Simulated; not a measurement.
# Band-structure calculation, with input and output: TlCu$_{3}$I$_{4}$

The run: band-structure calculation of TlCu$_{3}$I$_{4}$ (P-43m, 8 atoms in the cell). Method and program: DFT, r2SCAN+rVV10, plane waves, PAW, no spin polarisation.

The structure was built on a prototype by a generator; it need not be a known phase. The geometry comes from this level: r2scan-rvv10.

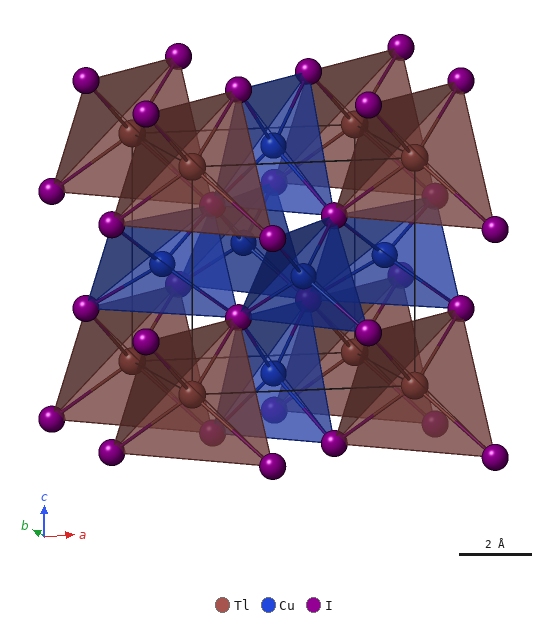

*The structure (polyhedral view of the cell of the calculation, seen slightly off an axis; polyhedra are completed across the faces of the cell). An atom can appear more than once, as a periodic image.*

Input:
```yaml
crystal:
  lattice:
    - [6.4021055639, 0.0, 0.0]
    - [0.0, 6.4021055639, 0.0]
    - [0.0, 0.0, 6.4021055639]
  atoms:
    - { symbol: Tl, position: [0.0, 0.0, 0.0] }
    - { symbol: Cu, position: [0.0, 0.5, 0.5] }
    - { symbol: Cu, position: [0.5, 0.0, 0.5] }
    - { symbol: Cu, position: [0.5, 0.5, 0.0] }
    - { symbol: I, position: [0.2847502097, 0.2847502097, 0.2847502097] }
    - { symbol: I, position: [0.7152497903, 0.7152497903, 0.2847502097] }
    - { symbol: I, position: [0.2847502097, 0.7152497903, 0.7152497903] }
    - { symbol: I, position: [0.7152497903, 0.2847502097, 0.7152497903] }
kpoints:
  mp_grid: { grid: [4, 4, 4] }
  band_path:
    path: [[0.0, 0.0, 0.0], [0.0, 0.5, 0.0], [0.5, 0.5, 0.0], [0.5, 0.5, 0.5]]
    npoints: 1
hamiltonian:
  xc: r2scan
  dispersion: rvv10
scf:
  occupations: { method: fermi_dirac, width: 0.03 }
  n_extra_bands: 6
output:
  forces: true
  stress: true
  eigenvalues: true
```

Run on 4 threads of Arm Neoverse V1, 24 GiB of memory available, shared host.

Launch command:
```bash
dft run input.yaml --threads 4 --pin off --max-ram 4608MiB --backend cpu --events-out ev --progress --plain --runs-dir out
```

The program's output:
```
scf.n_extra_bands = 6 over 69 filled bands (N_el = 138.0): the run solves 75 bands
Engine: dft, aarch64-unknown-linux-gnu
Pseudopotentials: kind: paw
Pseudopotential: Tl, paw, valence charge 13, recommended cutoff 500 eV (meta_gga), Tl.paw
Pseudopotential: Cu, paw, valence charge 19, recommended cutoff 500 eV (meta_gga), Cu.paw
Pseudopotential: I, paw, valence charge 17, recommended cutoff 500 eV (meta_gga), I.paw
Functional definition: r2SCAN+rVV10
  parameter k0 = 0.174
  parameter k1 = 0.065
  parameter a1 = 4.9479
  exchange = r2scan_x(k0 = k0, k1 = k1, a1 = a1)
  correlation = r2scan_c + rvv10(11.95, 0.0093)
Crystal: 8 atoms, lattice volume = 262.403 Å³
Basis set: ecut = 500 eV, 6667 PW (Γ), exchange–correlation on 216×216×216 points (64 copies of the dense FFT grid, shifted against one another)
Bands: 75, of which v1, the nominal top of the filled ones, is band 69 counted from 1 (68 counted from 0)
Symmetry: 24 space group operations
Space group: P-43m (ITA 215), of the structure as read, at distance tolerance 6.4e-5 Å
k-points: 10 of 64 (time reversal used)
Non-local potential: Tl, projectors of the file, l = 0: 2, l = 1: 2, l = 2: 2, l = 3: 1
Non-local potential: Cu, projectors of the file, l = 0: 3, l = 1: 2, l = 2: 3, l = 3: 1
Non-local potential: I, projectors of the file, l = 0: 2, l = 1: 2, l = 2: 2, l = 3: 2
PAW form: soft (Blöchl's): semilocal exchange-correlation on the pseudo side does not see the compensation charge
rVV10 density: all electrons in the spheres
PAW frozen core: Tl, regenerated for the run's functional (the file was generated under x = pbe(κ = 0.804, μ = 0.2195149727645171), c = pbe(β = 0.06672455060314922))
PAW frozen core: Cu, regenerated for the run's functional (the file was generated under x = pbe(κ = 0.804, μ = 0.2195149727645171), c = pbe(β = 0.06672455060314922))
PAW frozen core: I, regenerated for the run's functional (the file was generated under x = pbe(κ = 0.804, μ = 0.2195149727645171), c = pbe(β = 0.06672455060314922))
PAW one-centre angular grid: Tl, 590 points (default); XC on 160 Gauss nodes
PAW one-centre angular grid: Cu, 590 points (default); XC on 160 Gauss nodes
PAW one-centre angular grid: I, 590 points (default); XC on 160 Gauss nodes
Initial density: superposition of atomic densities (neutral atoms: chi_scale 0, normalization atom), corrected by the library's trained network
Initial wavefunctions: pseudopotential atomic-orbital guess
Functional: x = r2scan, c = r2scan + rvv10(b = 11.95, C = 0.0093); τ floored in thin density (d = 2e-4 eV/Å³)
SCF iter   1: F=—  HF=-61450.840246 eV  |F-HF|=—  |Δ(HF+E_count)|=         —  Δρ=1.74e-2  dr2=4.59e-1  dr2_τ=6.28e-3  ethr=1.77e-3  ⟨swp⟩=7.0  Hψ=3113  notcnv=0
preconditioner: auto → Resta (q_TF=auto, 2.451 Å⁻¹)  ε∞=6.5  [insulator: Δε(μ)=1.543 eV  Ē_g=8.394 eV  σ=0.030 eV  W_gap=1.00  n_scr=80 (ndim 8)  ℏωp=19.7 eV  f_vac=0.206  D(μ)=0.00/eV (n_scr^D=0)  ε∞_Penn≈6.5]
SCF iter   2: F=—  HF=-61450.841796 eV  |F-HF|=—  |Δ(HF+E_count)|=   1.55e-3  Δρ=8.86e-3  dr2=1.18e-1  dr2_τ=4.16e-3  ethr=3.33e-4  ⟨swp⟩=2.3  Hψ=1659  notcnv=0  defer=15
SCF iter   3: F=—  HF=-61450.790545 eV  |F-HF|=—  |Δ(HF+E_count)|=   5.13e-2  Δρ=3.99e-3  dr2=2.57e-2  dr2_τ=3.66e-4  ethr=8.57e-5  ⟨swp⟩=2.0  Hψ=1470  notcnv=0  defer=15
SCF iter   4: F=—  HF=-61450.787868 eV  |F-HF|=—  |Δ(HF+E_count)|=   2.68e-3  Δρ=6.03e-4  dr2=9.70e-4  dr2_τ=5.49e-5  ethr=1.86e-5  ⟨swp⟩=2.0  Hψ=1116  notcnv=0  defer=15
SCF iter   5: F=—  HF=-61450.788286 eV  |F-HF|=—  |Δ(HF+E_count)|=   4.19e-4  Δρ=2.56e-4  dr2=2.85e-4  dr2_τ=4.43e-6  ethr=7.03e-7  ⟨swp⟩=2.0  Hψ=1014  notcnv=0  defer=15
SCF iter   6: F=—  HF=-61450.788335 eV  |F-HF|=—  |Δ(HF+E_count)|=   4.84e-5  Δρ=1.12e-4  dr2=2.42e-5  dr2_τ=4.80e-7  ethr=2.06e-7  ⟨swp⟩=2.0  Hψ=1105  notcnv=0  defer=15
SCF iter   7: F=—  HF=-61450.788513 eV  |F-HF|=—  |Δ(HF+E_count)|=   1.78e-4  Δρ=2.48e-5  dr2=1.92e-6  dr2_τ=4.86e-8  ethr=1.75e-8  ⟨swp⟩=3.0  Hψ=1123  notcnv=0  defer=15
SCF iter   8: F=—  HF=-61450.788514 eV  |F-HF|=—  |Δ(HF+E_count)|=   4.13e-7  Δρ=7.49e-6  dr2=1.74e-7  dr2_τ=2.06e-9  ethr=1.39e-9  ⟨swp⟩=2.0  Hψ=1102  notcnv=0  defer=15
SCF iter   9: F=-61450.788514 eV  HF=-61450.788514 eV  |F-HF|=5.68e-9  |Δ(HF+E_count)|=   3.71e-8  Δρ=2.27e-6  dr2=1.66e-8  dr2_τ=9.81e-10  ethr=7.25e-11  ⟨swp⟩=10.6  Hψ=3181  notcnv=0
SCF 1 converged in 9 iterations: F = -61450.788514 eV  dr2 = 1.66e-8
  greatest PAW one-centre occupation: 1.000 electrons in one spin orbital (limit 2), on the Cu atom at site 3 (counted from 0), in its partial waves of l = 0
NSCF: frozen V_eff on 4 k-points
SCF converged after 9 iterations
Free energy (F): -61450.788514 eV
Harris-Foulkes:  -61450.788514 eV  (|F-HF|=5.68e-9)
Internal energy: -61450.788514 eV  (E = F + TS)
E sigma→0 (E₀):  -61450.788514 eV
Fermi energy:    7.225586 eV
--- Per-component energies (eV) ---
  E_band       = -3274.725531
  E_kinetic    = 1988.224611
  E_local      = -28079.724067  (includes V_loc(G=0)·N_el)
  E_nonlocal   = 1193.510389
  E_hartree    = 13085.681688
  E_xc         = -930.148383
  E_vxc        = -1071.985039  (∫ρ·V_xc dr)
  E_paw        = -34625.331263  (= ΣΔE_a)
  E_vpaw       = -3546.047597  (= ΣTr[D̂ρ^β])
  E_aug_tail   = 0.000158  (compensation charges beyond the density's cutoff)
  E_vtau       = 69.921253  (kinetic-family band-sum trace: ∫τ·v_τ [+ j·A + Jᵃ·Aᵃ] dr)
  E_ewald      = -14083.430296
  E_core_change = 0.428649  (= ΣΔE_core)
  E_smearing   = -0.000000  (= −TS)
  E_closure    = -0.000000  (closes the sum)
  Σ components = -61450.788514   (vs F -61450.788514, Δ=0.00e0)
--- Forces (eV/Å), atoms counted from 1 ---
  atom   1  Tl     0.00000000    -0.00000000     0.00000000
  atom   2  Cu    -0.00000000    -0.00000000     0.00000000
  atom   3  Cu    -0.00000000     0.00000000    -0.00000000
  atom   4  Cu    -0.00000000     0.00000000    -0.00000000
  atom   5  I     -0.00034922    -0.00034922    -0.00034922
  atom   6  I      0.00034922     0.00034922    -0.00034922
  atom   7  I     -0.00034922     0.00034922     0.00034922
  atom   8  I      0.00034922    -0.00034922     0.00034922
  max |Σ_I F_I| component: 6.51e-18 eV/Å
--- Stress (GPa, compression-positive) ---
       -0.009277      -0.000000      -0.000000
        0.000000      -0.009277       0.000000
       -0.000000      -0.000000      -0.009277
  P = ⅓ Tr σ = -0.0093 GPa (-0.093 kbar)
--- Band table (eV; the first three rows and the last of 10) ---
  k-point 0: bands = ["-108.5026", "-108.5026", "-108.5026", "-64.3818", "-64.3818", "-64.3818", "-64.3740", "-64.3740", "-64.3740", "-64.3740", "-64.3740", "-64.3740", "-39.7950", "-39.7950", "-39.7948", "-39.7948", "-39.7948", "-39.7945", "-39.7945", "-39.7945", "-39.7374", "-39.7374", "-39.7372", "-39.7372", "-39.7372", "-39.7361", "-39.7361", "-39.7361", "-39.7236", "-39.7225", "-39.7225", "-39.7225", "-7.4997", "-6.8202", "-6.8202", "-6.8202", "-4.6108", "-4.6108", "-4.5941", "-4.5941", "-4.5941", "0.2098", "1.2600", "1.2600", "2.6712", "2.6712", "2.6712", "2.9562", "2.9562", "2.9562", "3.7109", "3.7109", "3.7109", "3.8610", "4.8422", "4.8422", "4.8977", "4.8977", "4.8977", "4.9582", "4.9582", "4.9774", "5.2707", "5.2707", "5.2707", "5.6633", "6.2548", "6.2548", "6.2548", "7.9567", "9.1202", "9.1202", "9.1202", "10.1616", "10.1616"]
  k-point 1: bands = ["-108.5026", "-108.5026", "-108.5026", "-64.3818", "-64.3818", "-64.3818", "-64.3740", "-64.3740", "-64.3740", "-64.3740", "-64.3740", "-64.3740", "-39.7950", "-39.7950", "-39.7948", "-39.7948", "-39.7948", "-39.7945", "-39.7945", "-39.7945", "-39.7373", "-39.7373", "-39.7372", "-39.7372", "-39.7372", "-39.7362", "-39.7362", "-39.7362", "-39.7235", "-39.7226", "-39.7225", "-39.7225", "-7.4350", "-6.8978", "-6.8197", "-6.8197", "-4.6109", "-4.6106", "-4.6060", "-4.5927", "-4.5927", "0.3791", "1.3378", "1.4355", "2.4193", "2.6248", "2.6248", "2.7999", "2.8015", "2.9751", "2.9751", "3.6817", "3.6817", "4.4843", "4.8453", "4.8699", "4.9112", "4.9402", "4.9402", "4.9709", "5.0111", "5.0559", "5.3157", "5.3157", "5.3308", "5.5700", "6.0839", "6.0839", "6.2640", "8.5152", "9.2667", "9.5550", "9.5550", "10.4952", "10.5374"]
  k-point 2: bands = ["-108.5026", "-108.5026", "-108.5026", "-64.3818", "-64.3818", "-64.3818", "-64.3740", "-64.3740", "-64.3740", "-64.3740", "-64.3740", "-64.3740", "-39.7950", "-39.7949", "-39.7949", "-39.7948", "-39.7948", "-39.7946", "-39.7945", "-39.7945", "-39.7373", "-39.7373", "-39.7372", "-39.7372", "-39.7372", "-39.7362", "-39.7362", "-39.7362", "-39.7235", "-39.7226", "-39.7225", "-39.7225", "-7.3431", "-7.0026", "-6.8191", "-6.8191", "-4.6198", "-4.6103", "-4.6084", "-4.5912", "-4.5912", "0.6011", "1.4319", "1.7621", "2.0738", "2.2321", "2.5796", "2.5796", "2.6340", "2.9936", "2.9936", "3.6549", "3.6549", "4.6065", "4.8517", "4.8583", "4.8730", "4.9704", "4.9710", "4.9710", "5.1720", "5.2356", "5.3517", "5.3719", "5.4558", "5.4558", "5.8245", "5.8245", "6.4414", "9.1054", "9.5162", "9.9982", "10.2608", "10.2608", "10.8711"]
  k-point 9: bands = ["-108.5026", "-108.5026", "-108.5026", "-64.3818", "-64.3818", "-64.3818", "-64.3740", "-64.3740", "-64.3740", "-64.3740", "-64.3740", "-64.3740", "-39.7949", "-39.7949", "-39.7949", "-39.7947", "-39.7947", "-39.7946", "-39.7946", "-39.7946", "-39.7373", "-39.7373", "-39.7372", "-39.7372", "-39.7372", "-39.7362", "-39.7362", "-39.7362", "-39.7234", "-39.7226", "-39.7226", "-39.7226", "-7.1173", "-6.9561", "-6.9561", "-6.9561", "-4.6073", "-4.6073", "-4.5933", "-4.5933", "-4.5933", "0.1654", "1.2615", "1.2615", "1.2615", "2.9443", "2.9443", "2.9443", "3.0315", "3.0315", "3.7413", "3.7413", "3.7413", "4.1832", "4.8656", "4.8656", "4.8656", "4.9221", "4.9221", "4.9221", "5.2852", "5.4271", "5.4271", "5.4682", "5.4682", "5.4682", "6.1379", "6.1379", "6.1379", "8.7949", "8.7949", "8.7949", "10.5897", "10.5897", "10.5897"]
```

File bands.tsv:
```
# k_distance	band_0	band_1	band_2	band_3	band_4	band_5	band_6	band_7	band_8	band_9	band_10	band_11	band_12	band_13	band_14	band_15	band_16	band_17	band_18	band_19	band_20	band_21	band_22	band_23	band_24	band_25	band_26	band_27	band_28	band_29	band_30	band_31	band_32	band_33	band_34	band_35	band_36	band_37	band_38	band_39	band_40	band_41	band_42	band_43	band_44	band_45	band_46	band_47	band_48	band_49	band_50	band_51	band_52	band_53	band_54	band_55	band_56	band_57	band_58	band_59	band_60	band_61	band_62	band_63	band_64	band_65	band_66	band_67	band_68	band_69	band_70	band_71	band_72	band_73	band_74
# fermi_ev = 7.225586
# lock_threshold_ev = 1e-6
# [0, 0, 0] at k_distance = 0.000000
# [0, 0.5, 0] at k_distance = 0.490712
# [0.5, 0.5, 0] at k_distance = 0.981425
# [0.5, 0.5, 0.5] at k_distance = 1.472137
# levels_relative_to = fermi_ev
# free_energy_ev = -61450.788514
# largest_residual_norms_ev = 9.748e-4 1.089e-3 1.079e-3 3.304e-4 3.955e-4 3.953e-4 3.615e-4 3.591e-4 4.025e-4 3.707e-4 4.018e-4 3.708e-4 2.813e-4 9.042e-4 6.912e-4 2.491e-4 8.017e-4 7.526e-4 6.042e-4 8.474e-4 6.336e-4 8.409e-4 7.277e-4 6.768e-4 7.999e-4 2.492e-4 6.919e-4 9.875e-4 7.266e-4 2.590e-4 7.561e-4 7.991e-4 6.325e-4 4.980e-4 6.778e-4 7.823e-4 5.800e-4 6.405e-4 5.233e-4 5.643e-4 6.462e-4 1.335e-3 1.102e-3 1.073e-3 1.243e-3 1.193e-3 1.260e-3 1.296e-3 7.753e-4 1.152e-3 1.283e-3 1.172e-3 1.249e-3 1.149e-3 9.736e-4 1.107e-3 1.346e-3 1.142e-3 1.264e-3 1.297e-3 1.308e-3 9.966e-4 9.658e-4 7.630e-4 7.915e-4 1.022e-3 6.294e-4 8.364e-4 1.155e-3 2.135e-3 1.129e-3 2.399e-3 1.687e-3 1.967e-3 2.508e-3
0.000000	-115.728152	-115.728151	-115.728151	-71.607415	-71.607415	-71.607415	-71.599615	-71.599615	-71.599615	-71.599606	-71.599606	-71.599606	-47.020613	-47.020613	-47.020403	-47.020403	-47.020403	-47.020046	-47.020046	-47.020046	-46.962938	-46.962938	-46.962765	-46.962765	-46.962765	-46.961732	-46.961732	-46.961732	-46.949153	-46.948099	-46.948099	-46.948099	-14.725309	-14.045778	-14.045778	-14.045778	-11.836414	-11.836414	-11.819638	-11.819638	-11.819638	-7.015778	-5.965559	-5.965559	-4.554422	-4.554422	-4.554422	-4.269417	-4.269417	-4.269417	-3.514673	-3.514673	-3.514673	-3.364590	-2.383345	-2.383345	-2.327922	-2.327922	-2.327922	-2.267393	-2.267393	-2.248181	-1.954858	-1.954858	-1.954858	-1.562280	-0.970791	-0.970791	-0.970791	0.731089	1.894564	1.894564	1.894564	2.936016	2.936016
0.490712	-115.728148	-115.728146	-115.728144	-71.607414	-71.607414	-71.607414	-71.599613	-71.599611	-71.599611	-71.599607	-71.599607	-71.599605	-47.020547	-47.020510	-47.020457	-47.020362	-47.020362	-47.020142	-47.020077	-47.020077	-46.962919	-46.962903	-46.962789	-46.962747	-46.962747	-46.961744	-46.961739	-46.961739	-46.949060	-46.948180	-46.948096	-46.948096	-14.568700	-14.228162	-14.044686	-14.044686	-11.845392	-11.835911	-11.833991	-11.816826	-11.816826	-6.624523	-5.793706	-5.463529	-5.151759	-4.993456	-4.646013	-4.646013	-4.591538	-4.231941	-4.231941	-3.570651	-3.570651	-2.619094	-2.373936	-2.367273	-2.352555	-2.255215	-2.254567	-2.254567	-2.053633	-1.989943	-1.873843	-1.853645	-1.769805	-1.769805	-1.401058	-1.401058	-0.784193	1.879863	2.290604	2.772629	3.035187	3.035187	3.645469
0.981425	-115.728149	-115.728149	-115.728149	-71.607422	-71.607415	-71.607406	-71.599616	-71.599612	-71.599612	-71.599608	-71.599608	-71.599603	-47.020516	-47.020516	-47.020388	-47.020330	-47.020330	-47.020181	-47.020181	-47.020115	-46.962920	-46.962879	-46.962776	-46.962776	-46.962757	-46.961751	-46.961745	-46.961745	-46.948999	-46.948165	-46.948165	-46.948116	-14.445191	-14.184472	-14.184472	-14.078686	-11.834823	-11.833621	-11.832922	-11.825535	-11.825535	-6.685388	-5.625147	-5.625147	-5.426906	-4.926698	-4.690034	-4.535555	-4.535555	-4.339149	-4.146776	-3.658138	-3.658138	-2.436733	-2.339211	-2.335566	-2.335566	-2.288162	-2.208583	-2.208583	-2.138885	-2.043851	-1.808771	-1.808771	-1.686203	-1.531984	-1.531984	-1.162789	-1.008393	2.505830	2.600037	2.600037	3.337888	3.337888	3.340986
1.472137	-115.728153	-115.728153	-115.728153	-71.607431	-71.607407	-71.607407	-71.599617	-71.599617	-71.599617	-71.599605	-71.599605	-71.599605	-47.020484	-47.020484	-47.020484	-47.020238	-47.020238	-47.020219	-47.020219	-47.020219	-46.962897	-46.962897	-46.962779	-46.962779	-46.962779	-46.961744	-46.961744	-46.961744	-46.948957	-46.948170	-46.948170	-46.948170	-14.342875	-14.181710	-14.181710	-14.181710	-11.832885	-11.832885	-11.818891	-11.818891	-11.818891	-7.060147	-5.964074	-5.964074	-5.964074	-4.281280	-4.281280	-4.281280	-4.194107	-4.194107	-3.484255	-3.484255	-3.484255	-3.042429	-2.359992	-2.359992	-2.359992	-2.303502	-2.303502	-2.303502	-1.940425	-1.798492	-1.798492	-1.757358	-1.757358	-1.757358	-1.087641	-1.087641	-1.087641	1.569351	1.569351	1.569351	3.364095	3.364095	3.364095
```

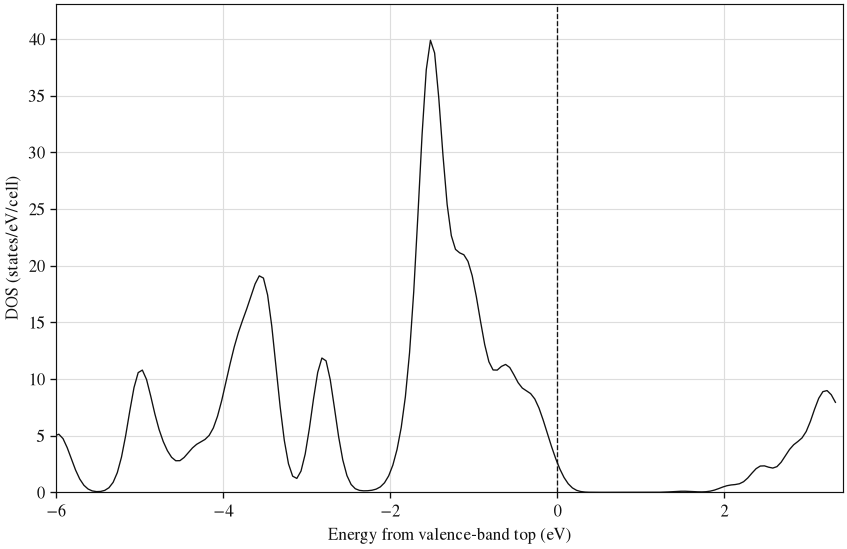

*Density of states (the curve is built from the levels of the k mesh with Gaussians 0.3 eV wide, which also blur the band edges), with energies from the valence-band top.*

There is a gap of 1.52 eV on the k-point mesh. Small ripples come from the finite k-point mesh.

Summary:

| quantity | value |
| --- | --- |
| outcome | converged |
| space group (tolerance 0.01 Å) | P-43m (215) |
| electrons treated | 138 |
| free energy | −61450.7885 eV |
| Fermi energy | 7.226 eV |
| gap on the k-point mesh | 1.52 eV |
| pressure | −0.01 GPa |
| largest force (length of the vector) | 0.001 eV/Å |
| wall time | 18 s (CPU time 70 s) |
| peak memory | 1.4 GiB |

Notes:

Spin–orbit coupling is left out, which matters for Tl.
